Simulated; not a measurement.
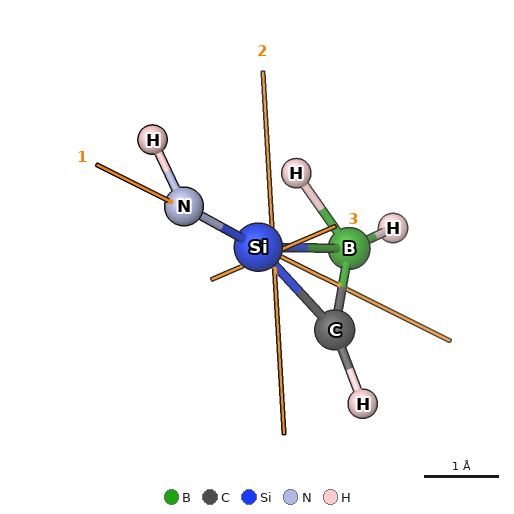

The three principal axes of inertia are drawn and numbered. Distant atoms are faded towards the background colour. The computed structure is the end point of a PBE0-D4/def2-TZVP optimisation. No frequency run is at hand to confirm it as a minimum. Masses are those of the most abundant isotopes; constants are for the rigid equilibrium geometry.

Q: Which line is the a axis (least moment of inertia), which b and which c?

A: a is line 1, b is line 2, c is line 3; the moments are 18.8, 119, 137 u Å².

Q: What kind of rotor is it, and what are its rotational constants in GHz?

A: An asymmetric top (Cs): A = 26.9, B = 4.26, C = 3.68 GHz. Ray's parameter κ is −0.95, close to the prolate limit.

The PBE0-D4/def2-TZVP run behind this (8 atoms in its input) took 21 s of wall time on 2 threads of Intel Xeon 6975P-C. The host was shared, so the time is rough. The program was a development build.
